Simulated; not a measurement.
## ReS2 monolayer (2H): phonon inputs changed

Which inputs matter for the phonons of ReS2 monolayer (2H), and which break the run?

Main program and level: unnamed code; DFT PBEsol, scalar-relativistic, plane waves, PAW; PAW set soft_1.

**1. The starting structure**

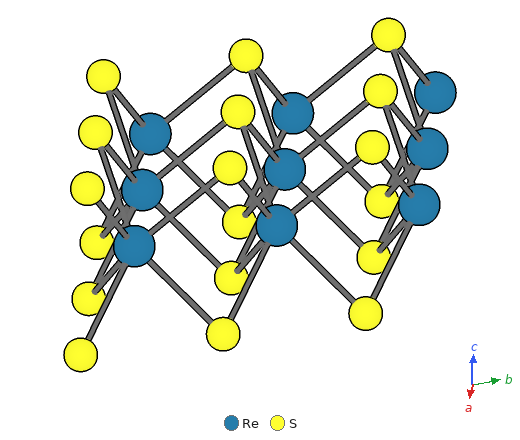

The cell as given, slightly off an axis (rhenium blue, sulfur yellow). 3×3×1 cells are drawn.

The cell holds 3 atoms: 1 Re and 2 S. Cell: a = 3.002 Å, b = 3.002 Å, c = 30.000 Å, α = 90.0°, β = 90.0°, γ = 120.0°. Vacuum lies along c.

**2. Linear response at the zone centre**

The cell comes from relaxations at this level that are not shown. The zone centre comes first: it holds the modes that light can see, as far as symmetry allows. No field response is asked, since the mesh shows no gap.

Input file input.yaml:

```yaml
crystal:
  lattice:
    - [3.0023789266, 0.0, 0.0]
    - [-1.5011894633, 2.6001364222, 0.0]
    - [0.0, 0.0, 30.0]
  atoms:
    - { symbol: Re, position: [0.3333333333, 0.6666666667, 0.3333333333] }
    - { symbol: S, position: [0.6666666667, 0.3333333333, 0.3888524246] }
    - { symbol: S, position: [0.6666666667, 0.3333333333, 0.2778142421] }
  periodic: [true, true, false]
kpoints:
  mp_grid: { grid: [18, 18, 1] }
hamiltonian:
  xc: pbesol
  pseudopotentials: { kind: paw, paw: { folder: soft_1 }, xc_functional: pbe }
scf:
  occupations: { method: methfessel_paxton, width: 0.2 }
output:
  eigenvalues: true
phonons:
  method: dfpt
```

On the command line:

```bash
dft run input.yaml --threads 4 --pin off --max-ram 16384MiB --backend cpu --events-out ev --progress --plain --runs-dir out
```

Numbers of over 12 decimals in the logs are rounded to 6 here.

The log of the run:

```text
Engine: dft, aarch64-unknown-linux-gnu
Pseudopotentials: kind: paw
Pseudopotential: Re, paw, valence charge 15, recommended cutoff 420 eV (normal), soft_1/Re.paw
Pseudopotential: S, paw, valence charge 6, recommended cutoff 420 eV (normal), soft_1/S.paw
Functional definition: PBEsol
  exchange = pbesol_x
  correlation = pbesol_c
Crystal: 3 atoms, lattice volume = 234.198 Å³
Basis set: ecut = 420 eV, 4409 PW (Γ), exchange–correlation on 48×48×432 points (8 copies of the dense FFT grid, shifted against one another)
Bands: 18, of which v1, the nominal top of the filled ones, is band 14 counted from 1 (13 counted from 0)
Symmetry: 12 space group operations
k-points: 91 of 324 (irreducible under 2 space group operations, time reversal used)
Non-local potential: Re, projectors of the file, l = 0: 3, l = 1: 2, l = 2: 2, l = 3: 1
Non-local potential: S, projectors of the file, l = 0: 2, l = 1: 2, l = 2: 1
PAW form: soft (Blöchl's): semilocal exchange-correlation on the pseudo side does not see the compensation charge
PAW frozen core: Re, regenerated for the run's functional, and the local potential with it (the file was generated under x = pbe(κ = 0.804, μ = 0.219515), c = pbe(β = 0.066725))
PAW frozen core: S, regenerated for the run's functional, and the local potential with it (the file was generated under x = pbe(κ = 0.804, μ = 0.219515), c = pbe(β = 0.066725))
PAW one-centre angular grid: Re, 590 points (default); XC on 64 Gauss nodes
PAW one-centre angular grid: S, 110 points (default); XC on 64 Gauss nodes
Initial density: superposition of atomic densities (neutral atoms: chi_scale 0, normalization atom)
Initial wavefunctions: pseudopotential atomic-orbital guess
Functional: x = pbesol(κ = 0.804, μ = 0.123457), c = pbesol(β = 0.046)
SCF iter   1: F=—  HF=-12509.409369 eV  |F-HF|=—  |Δ(HF+E_count)|=         —  Δρ=1.91e-2  dr2=8.79e-1  ethr=3.10e-3  ⟨swp⟩=17.1  Hψ=19191  notcnv=0
preconditioner: auto → LDOS  [metal: Δε(μ)=0.086 eV  Ē_g=9.191 eV  σ=0.200 eV  W_gap=0.34  n_scr=18 (ndim 8)  ℏωp=10.6 eV  f_vac=0.755  D(μ)=1.80/eV (n_scr^D=10)  β→1.0]
SCF iter   2: F=—  HF=-12509.234148 eV  |F-HF|=—  |Δ(HF+E_count)|=   1.75e-1  S|Δr|=    0.00e0  Δρ=1.08e-2  dr2=3.64e-1  ethr=3.10e-3  ⟨swp⟩=4.9  Hψ=5774  notcnv=0  defer=1
SCF iter   3: F=—  HF=-12509.120326 eV  |F-HF|=—  |Δ(HF+E_count)|=   1.14e-1  S|Δr|=    0.00e0  Δρ=1.61e-3  dr2=1.07e-2  ethr=1.35e-3  ⟨swp⟩=4.0  Hψ=4732  notcnv=0  defer=1
SCF iter   4: F=—  HF=-12509.117186 eV  |F-HF|=—  |Δ(HF+E_count)|=   3.14e-3  S|Δr|=    0.00e0  Δρ=3.19e-4  dr2=3.08e-4  ethr=3.96e-5  ⟨swp⟩=3.8  Hψ=4170  notcnv=0  defer=1
SCF iter   5: F=—  HF=-12509.117274 eV  |F-HF|=—  |Δ(HF+E_count)|=   8.76e-5  S|Δr|=    0.00e0  Δρ=9.98e-5  dr2=2.04e-5  ethr=1.14e-6  ⟨swp⟩=3.5  Hψ=3978  notcnv=0  defer=1
SCF iter   6: F=—  HF=-12509.117277 eV  |F-HF|=—  |Δ(HF+E_count)|=   2.85e-6  S|Δr|=    0.00e0  Δρ=1.96e-5  dr2=7.75e-7  ethr=7.57e-8  ⟨swp⟩=3.9  Hψ=4153  notcnv=0  defer=1
SCF iter   7: F=—  HF=-12509.117377 eV  |F-HF|=—  |Δ(HF+E_count)|=   9.98e-5  S|Δr|=    0.00e0  Δρ=3.80e-6  dr2=6.24e-8  ethr=2.87e-9  ⟨swp⟩=3.9  Hψ=4192  notcnv=0  defer=1
SCF iter   8: F=—  HF=-12509.117377 eV  |F-HF|=—  |Δ(HF+E_count)|=   9.05e-8  S|Δr|=    0.00e0  Δρ=9.67e-7  dr2=2.39e-9  ethr=2.31e-10  ⟨swp⟩=2.8  Hψ=3332  notcnv=0  defer=1
SCF iter   9: F=—  HF=-12509.117377 eV  |F-HF|=—  |Δ(HF+E_count)|=   1.40e-8  S|Δr|=    0.00e0  Δρ=2.22e-7  dr2=2.60e-10  ethr=8.85e-12  ⟨swp⟩=4.2  Hψ=4230  notcnv=0  defer=1
SCF iter  10: F=-12509.117377 eV  HF=-12509.117377 eV  |F-HF|=1.06e-10  |Δ(HF+E_count)|=   3.47e-9  S|Δr|=    0.00e0  Δρ=3.84e-8  dr2=4.07e-12  ethr=1.00e-12  ⟨swp⟩=16.0  Hψ=18425  notcnv=0
SCF 1 converged in 10 iterations: F = -12509.117377 eV  dr2 = 4.07e-12
  greatest PAW one-centre occupation: 0.999 electrons in one spin orbital (limit 2), on the Re atom at site 0 (counted from 0), in its partial waves of l = 0
DFPT response loops at Γ: preconditioner auto → none (partly filled bands, converged f_vac=0.757); β = 0.50; Broyden in place of MSR1
SCF converged after 10 iterations
Stability not checked: this state was not tested for a lower state beside it, because cold or Methfessel-Paxton smearing, or corrected tetrahedra, fill the levels in a way that the test cannot read (fill_not_monotonic; see scf.lower_state_search)
Free energy (F): -12509.117377 eV
Harris-Foulkes:  -12509.117377 eV  (|F-HF|=1.06e-10)
Internal energy: -12509.117868 eV  (E = F + TS)
E sigma→0 (E₀):  -12509.117500 eV
Entropy (-TS):   0.000492 eV (0.164 meV/atom)
Fermi energy:    -4.355590 eV
--- Per-component energies (eV) ---
  E_band       = -674.996345
  E_kinetic    = 735.432078
  E_local      = -52827.162329  (includes V_loc(G=0)·N_el)
  E_nonlocal   = 152.869641
  E_hartree    = 25945.910652
  E_xc         = -530.232299
  E_vxc        = -455.220293  (∫ρ·V_xc dr)
  E_paw        = -9760.564836  (= ΣΔE_a)
  E_vpaw       = -172.736927  (= ΣTr[D̂ρ^β])
  E_aug_tail   = 0.000050  (compensation charges beyond the density's cutoff)
  E_ewald      = 23774.271950
  E_core_change = 0.357225  (= ΣΔE_core)
  E_smearing   = 0.000492  (= −TS)
  E_closure    = 0.000000  (closes the sum)
  Σ components = -12509.117377   (vs F -12509.117377, Δ=0.00e0)
--- Band table (eV; the first three rows and the last of 91) ---
  k-point 0: bands = [... 10 lower, -7.5262, -7.4855, -7.4855, -3.1062, -3.1062, -3.0648, -3.0648, -0.7070]
  k-point 1: bands = [... 10 lower, -7.5771, -7.5185, -7.4474, -3.2937, -3.2242, -3.1344, -3.0244, -0.5966]
  k-point 2: bands = [... 10 lower, -7.8197, -7.5144, -7.4298, -3.8094, -3.4501, -3.3174, -2.8162, -0.3523]
  k-point 90: bands = [... 10 lower, -9.5779, -8.4007, -7.1071, -4.4049, -3.5958, -3.0303, -1.5177, 0.3598]
--- Phonons (Γ-DFPT): 4 representative perturbations + reference, on 91 of 324 k-points (Σ response iterations 19) ---
  k mesh reduced under 2 symmetry operations, with k and −k counted as one. Each operation leaves every solved perturbation unchanged. A smaller set is not used because it would not reduce the number of displacements times k-points to solve
  ASR residual: 3.686e-5 → 0.000e0 eV/Å²; symmetrization residual: 1.262e-5 eV/Å²
  ASR residual per site (eV/Å²): 3.36e-5 3.69e-5 3.69e-5
  Γ frequencies (cm⁻¹): 0.00 0.00 0.00 241.80 258.40 258.40 317.31 317.31 383.02
  non-analytic LO–TO correction: not included (Born effective charges unavailable; polar crystals: no LO–TO splitting at Γ)
```

It took 69 s on 4 threads of Arm Neoverse V1, shared host; peak memory 1.5 GiB; 4.4 min of CPU time.

Numbers from this step:

| Item | Value |
| --- | --- |
| gap on the k-mesh | 0 eV |
| sum-rule residual before enforcement | 3.69e-5 eV/Å² |
| point group | -6m2 |
| area per atom | 2.602 Å² |
| highest optical mode at the zone centre (no LO-TO term) | 383.0 cm⁻¹ |
| lowest optical zone-centre mode | 241.8 cm⁻¹ |

Patterns of degenerate modes are one choice out of their space. Modes at Γ, with each element's share of the kinetic energy:

| mode | frequency (cm⁻¹) | symmetry | Re % | S % |
| --- | --- | --- | --- | --- |
| 1 | 0.0 | acoustic | 74 | 26 |
| 2 | 0.0 | acoustic | 74 | 26 |
| 3 | 0.0 | acoustic | 74 | 26 |
| 4 | 241.8 | A2'' | 26 | 74 |
| 5 | 258.4 | E'' | 0 | 100 |
| 6 | 258.4 | E'' | 0 | 100 |
| 7 | 317.3 | E' | 26 | 74 |
| 8 | 317.3 | E' | 26 | 74 |
| 9 | 383.0 | A1' | 0 | 100 |

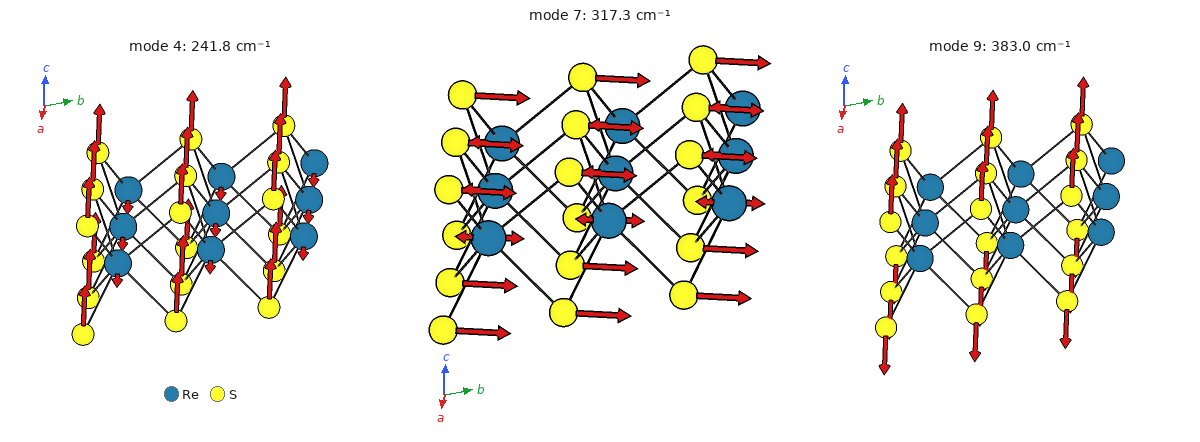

Displacement patterns of modes 4, 7 and 9 at Γ; arrows are exaggerated. 3×3×1 cells are drawn.

Before it was imposed, the acoustic sum rule was missed by 3.7e-5 eV/Å². Small misses are needed for a sound result but don't prove that mesh and cutoff are converged. The lowest optical mode is real, 242 cm⁻¹.

**3. The dispersion**

Stability and thermal properties need the whole zone. Linear response on a 6×6×1 q mesh gives force constants as far as a supercell of that size would.

Changes to input.yaml since step 2:

```diff
@@ -21 +21,10 @@
   method: dfpt
+  qmesh: [6, 6, 1]
+  temperatures: { t_max: 1000, t_step: 50 }
+  qpath:
+    path:
+      - [0.0, 0.0, 0.0]
+      - [0.5, 0.0, 0.0]
+      - [0.33333333, 0.33333333, 0.0]
+      - [0.0, 0.0, 0.0]
+    npoints: 10
```

The log of the run:

```text
[...]
Crystal: 3 atoms, lattice volume = 234.198 Å³
Basis set: ecut = 420 eV, 4409 PW (Γ), exchange–correlation on 48×48×432 points (8 copies of the dense FFT grid, shifted against one another)
Bands: 18, of which v1, the nominal top of the filled ones, is band 14 counted from 1 (13 counted from 0)
[... 1 set-up line as in the run before ...]
k-points: 37 of 324 (time reversal used)
[...]
SCF iter   1: F=—  HF=-12509.409251 eV  |F-HF|=—  |Δ(HF+E_count)|=         —  Δρ=1.91e-2  dr2=8.80e-1  ethr=3.10e-3  ⟨swp⟩=16.9  Hψ=7713  notcnv=0
[...]
SCF iter  10: F=-12509.117377 eV  HF=-12509.117377 eV  |F-HF|=1.09e-10  |Δ(HF+E_count)|=   4.19e-9  S|Δr|=    0.00e0  Δρ=3.90e-8  dr2=4.44e-12  ethr=1.00e-12  ⟨swp⟩=15.5  Hψ=7297  notcnv=0
SCF 1 converged in 10 iterations: F = -12509.117377 eV  dr2 = 4.44e-12
[...]
phonons: the bands overlap, so this run is a metal and interpolates without the dipole-dipole term. If the crystal is really an insulator or semiconductor, its LO-TO splitting is missing
NSCF: frozen V_eff on 37 k-points
WARN: eigensolver did not converge (k=0): 1 band(s) unlocked after 2 eigensolves, warm-restarted (20 sweeps on the last) at ethr=1.28e-12 eV (storage-precision floor; scheduled 1.00e-12 eV) (lowest unlocked band 17, counted from 0; max residual 9.28e-5 eV among the unlocked bands, 9.28e-5 eV over every band; other slots of this pass that fall short are told together in one closing line; warning suppressed until the next SCF loop or pass starts)
WARN: eigensolver did not converge in 17 slots of this pass, the one above among them; of largest residual over every band (k=25): 1 band(s) unlocked (lowest unlocked band 17, counted from 0; max residual 7.57e-4 eV among the unlocked bands, 7.57e-4 eV over every band); of lowest unlocked band (k=0): band 17
[...]
DFPT response loops at q = (0, 0, 0) (fractional): preconditioner auto → none (partly filled bands, converged f_vac=0.757); β = 0.50; Broyden in place of MSR1
[...]
SCF converged after 10 iterations
[...]
Free energy (F): -12509.117377 eV
[...]
Internal energy: -12509.117868 eV  (E = F + TS)
E sigma→0 (E₀):  -12509.117500 eV
Entropy (-TS):   0.000492 eV (0.164 meV/atom)
Fermi energy:    -4.355590 eV
[...]
--- Band table (eV; the first three rows and the last of 37) ---
  k-point 0: bands = [... 10 lower, -7.5262, -7.4855, -7.4855, -3.1062, -3.1062, -3.0648, -3.0648, -0.7070]
  k-point 1: bands = [... 10 lower, -7.5771, -7.5185, -7.4474, -3.2937, -3.2242, -3.1344, -3.0244, -0.5966]
  k-point 2: bands = [... 10 lower, -7.8197, -7.5144, -7.4299, -3.8094, -3.4501, -3.3174, -2.8162, -0.3523]
  k-point 36: bands = [... 10 lower, -9.7899, -9.0433, -6.6693, -4.3107, -3.9884, -2.8150, -0.8985, -0.0926]
--- Phonons (Γ-DFPT): 4 representative perturbations + reference (Σ response iterations 18) ---
  ASR residual: 4.025e-5 → 0.000e0 eV/Å²; symmetrization residual: 9.335e-6 eV/Å²
  ASR residual per site (eV/Å²): 4.03e-5 1.05e-5 1.05e-5
  Γ frequencies (cm⁻¹): 0.00 0.00 0.00 241.80 258.40 258.40 317.31 317.31 383.02
--- Phonons (arbitrary-q DFPT): 7 irreducible q on the 6×6×1 mesh ---
  q = [0.0000, 0.0000, 0.0000] (star 1, of the zone-centre solve; hermiticity 1.06e-6, symmetrization 3.90e-14): -0.00 -0.00 0.00 241.80 258.40 258.40 317.31 317.31 383.02
  q = [0.0000, 0.1667, 0.0000] (star 6, 6 solved perturbations on 171 of 324 k-point pairs; hermiticity 7.30e-7, symmetrization 1.59e-9): 43.93 64.95 89.87 238.71 264.42 301.93 307.76 313.78 359.79
[...]
q = [0.1667, 0.1667, 0.0000] (star 6, 4 solved perturbations in 990 linear systems a pass and spin channel, the states on 324 of 324 k-point pairs; hermiticity 8.47e-7, symmetrization 6.61e-10): -57.54 98.28 102.60 251.57 269.05 279.54 301.83 310.04 328.87
[...]
sum rule: each row above includes the acoustic sum rule's correction from the zone centre's row sums; it moved no ω² by more than (0.30 cm⁻¹)²
  mesh force constants: q→R imaginary residual 1.25e-18; ASR residual 4.025e-5 → 0.000e0 eV/Å²; symmetrization residual 1.421e-14 eV/Å²
  interpolated dispersion: 31 rows × 9 modes
  density of states and harmonic sums: on the 24×24×1 q-mesh, interpolated from the force constants of a 6×6×1 supercell (no non-analytic term)
  largest difference from the sums on the solved wave vectors: F 6.03e-2 eV, S 7.78e-5 and C_V 1.76e-5 eV/K
  zero-point energy: 0.122115 eV/cell   skipped modes (ω ≤ 0): 49, of them read as no rigid motion or as one in doubt: 46 (7.639e-1 modes/cell left out, lowest -221.02 cm⁻¹)   left out of the sums: 8.55e-2 of the cell's modes: C_V's classical limit lies that fraction below 3 k_B per atom; for a crystal, a wire or a layer, F and S can be off by more, and a phonons.interpolated_qmesh denser along its periods is the remedy for the sampling
```

The job ended after 16 min (4 threads; peak memory 3 GiB; 63 min of CPU time).

Numbers from this step:

```
sum-rule residual before enforcement                    : 4.03e-5 eV/Å²
lowest frequency on the path                            : -221.0 cm⁻¹
highest frequency on the path or at a solved wavevector : 383.0 cm⁻¹
lowest mode on the q mesh (acoustic modes at Γ apart)   : -221.0 cm⁻¹
```

Frequencies (cm⁻¹) solved at each irreducible wavevector; negative means imaginary. Frequencies by wavevector, by row:

| q in reciprocal lattice units | star | mode 1 | mode 2 | mode 3 | mode 4 | mode 5 | mode 6 | mode 7 | mode 8 | mode 9 |
| --- | --- | --- | --- | --- | --- | --- | --- | --- | --- | --- |
| 0 0 0 | 1 | 0 | 0 | 0 | 241.8 | 258.4 | 258.4 | 317.3 | 317.3 | 383 |
| 0 0.1667 0 | 6 | 43.9 | 65 | 89.9 | 238.7 | 264.4 | 301.9 | 307.8 | 313.8 | 359.8 |
| 0 0.3333 0 | 6 | -115.4 | 77 | 122.9 | 254.9 | 270.8 | 292.4 | 294.8 | 295.3 | 334.1 |
| 0 -0.5 0 | 3 | -221 | -36.2 | 156.5 | 242.3 | 276.1 | 285.4 | 293.5 | 314.5 | 346.4 |
| 0.1667 0.1667 0 | 6 | -57.5 | 98.3 | 102.6 | 251.6 | 269.1 | 279.5 | 301.8 | 310 | 328.9 |
| 0.1667 0.3333 0 | 12 | -147.2 | 82 | 145.8 | 253.5 | 283.7 | 292.6 | 295.6 | 313.4 | 334.4 |
| 0.3333 0.3333 0 | 2 | -130.9 | 69.1 | 155.1 | 279.3 | 283.3 | 291.9 | 297.6 | 312.2 | 327.6 |

Symmetry leaves 7 wavevectors to solve. The lowest mode among them, the acoustic zeros apart, lies at q = (0, -0.5, 0) and is imaginary, 221.0i cm⁻¹, so the energy falls along it.

**4. Test: SCF threshold 0.001 eV**

The change under test: SCF threshold 0.001 eV. Left out, the threshold of a response run is 1e-10 eV or tighter, since second derivatives need a tighter ground state than energies do; the typed value is looser. Against the base run the input also has a 2×2×1 q mesh and a cap on SCF iterations.

Changes to input.yaml since step 3:

```diff
@@ -17,2 +17,4 @@
   occupations: { method: methfessel_paxton, width: 0.2 }
+  max_iter: 100
+  convergence: { dr2_threshold: 0.001 }
 output:
@@ -21,3 +23,3 @@
   method: dfpt
-  qmesh: [6, 6, 1]
+  qmesh: [2, 2, 1]
   temperatures: { t_max: 1000, t_step: 50 }
```

The log of the run:

```text
[...]
Crystal: 3 atoms, lattice volume = 234.198 Å³
Basis set: ecut = 420 eV, 4409 PW (Γ), exchange–correlation on 48×48×432 points (8 copies of the dense FFT grid, shifted against one another)
Bands: 18, of which v1, the nominal top of the filled ones, is band 14 counted from 1 (13 counted from 0)
[... 1 set-up line as in the run before ...]
k-points: 37 of 324 (time reversal used)
[...]
SCF iter   1: F=—  HF=-12509.409434 eV  |F-HF|=—  |Δ(HF+E_count)|=         —  Δρ=1.91e-2  dr2=8.79e-1  ethr=3.10e-3  ⟨swp⟩=16.9  Hψ=7898  notcnv=0
[...]
SCF iter   6: F=-12509.117376 eV  HF=-12509.117376 eV  |F-HF|=5.26e-8  |Δ(HF+E_count)|=   1.02e-6  S|Δr|=    0.00e0  Δρ=2.01e-5  dr2=7.86e-7  ethr=8.01e-8  ⟨swp⟩=23.0  Hψ=8618  notcnv=0
SCF 1 converged in 6 iterations: F = -12509.117376 eV  dr2 = 7.86e-7
  Residual-converged pass: ⟨swp⟩=1.1  Hψ=816  notcnv=0  max |occ|·‖R‖ = 7.1e-9 eV (tolerance 1.0e-8 eV)  dr2=7.86e-7  dr2_onsite=5.98e-8  max |Δocc| = 6.2e-10
[...]
SCF converged after 6 iterations
[...]
Free energy (F): -12509.117376 eV
[...]
Internal energy: -12509.117869 eV  (E = F + TS)
E sigma→0 (E₀):  -12509.117500 eV
Entropy (-TS):   0.000493 eV (0.164 meV/atom)
Fermi energy:    -4.356581 eV
[...]
--- Band table (eV; the first three rows and the last of 37) ---
  k-point 0: bands = [... 10 lower, -7.5272, -7.4864, -7.4864, -3.1072, -3.1072, -3.0658, -3.0658, -0.7067]
  k-point 1: bands = [... 10 lower, -7.5780, -7.5195, -7.4483, -3.2946, -3.2251, -3.1354, -3.0253, -0.5963]
  k-point 2: bands = [... 10 lower, -7.8206, -7.5154, -7.4307, -3.8104, -3.4511, -3.3183, -2.8172, -0.3519]
  k-point 36: bands = [... 10 lower, -9.7908, -9.0442, -6.6703, -4.3118, -3.9894, -2.8159, -0.8993, -0.0935]
[...]
ASR residual: 4.539e-2 → 0.000e0 eV/Å²; symmetrization residual: 1.740e-7 eV/Å²
  ASR residual per site (eV/Å²): 4.54e-2 6.60e-3 6.60e-3
  Γ frequencies (cm⁻¹): 0.00 0.00 0.00 241.81 258.40 258.40 317.32 317.32 383.03
--- Phonons (arbitrary-q DFPT): 2 irreducible q on the 2×2×1 mesh ---
[...]
interpolated dispersion: 31 rows × 9 modes
[...]
```

Elapsed: 1.7 min, on 4 threads; peak memory 1.4 GiB.

Numbers from this step:

* sum-rule residual before enforcement: 0.04539 eV/Å²

Frequencies (cm⁻¹) solved at each irreducible wavevector; negative means imaginary. Frequencies by wavevector, by row:

| q in reciprocal lattice units | star | mode 1 | mode 2 | mode 3 | mode 4 | mode 5 | mode 6 | mode 7 | mode 8 | mode 9 |
| --- | --- | --- | --- | --- | --- | --- | --- | --- | --- | --- |
| 0 0 0 | 1 | 0 | 0 | 0 | 241.8 | 258.4 | 258.4 | 317.3 | 317.3 | 383 |
| 0 -0.5 0 | 3 | -221 | -36.2 | 156.5 | 242.3 | 276.1 | 285.4 | 293.5 | 314.5 | 346.4 |

Patterns of degenerate modes are one choice out of their space. The modes at Γ (shares of kinetic energy by element, %):

(Unchanged from step 2.)

With SCF threshold 0.001 eV the modes at Γ move by less than 0.1 cm⁻¹. The program converged the ground state far past the typed threshold, as a response run does, so the frequencies hardly move; the sum-rule residuals can still show it.

**5. Results**

| Property | Result |
| --- | --- |
| highest optical mode at the zone centre (no LO-TO term), base | 383 cm⁻¹ |
| lowest optical zone-centre mode, base | 242 cm⁻¹ |
| highest optical mode at the zone centre (no LO-TO term), SCF threshold 0.001 eV | 383 cm⁻¹ |
| lowest optical zone-centre mode, SCF threshold 0.001 eV | 242 cm⁻¹ |

**Reading.** With SCF threshold 0.001 eV the modes at Γ move by less than 0.1 cm⁻¹. The program converged the ground state far past the typed threshold, as a response run does, so the frequencies hardly move; the sum-rule residuals can still show it. The base run itself has imaginary modes: it ran to its end, but the structure is not a minimum. With no gap, or one that is small against the smearing, the frequencies hang on the k mesh and the smearing, most of all near Kohn anomalies. The phonon runs are without spin polarisation, although the cell has an odd electron count. In a sheet or slab the interpolated bending branch near Γ is rough, since the rotational sum rule isn't imposed. Spin-orbit coupling is left out, which can matter for the heavy elements here. The PAW files were made for PBE and serve the other functionals too. A phonon run warned that its eigensolver left some bands unconverged in a pass. The starting cell was built on a prototype and not taken from a measurement. These are harmonic frequencies at zero temperature: anharmonic shifts, linewidths and thermal expansion are left out.

[Logs are printed without paths, hosts, clocks, repeated set-up lines and the standing remarks that a program may print on its own settings, such as how far it seeks lower states.]

[Hosts, paths, dates, database ids (printed as entryN), source tags and the programs' standing remarks are cut or masked in the printed files.]
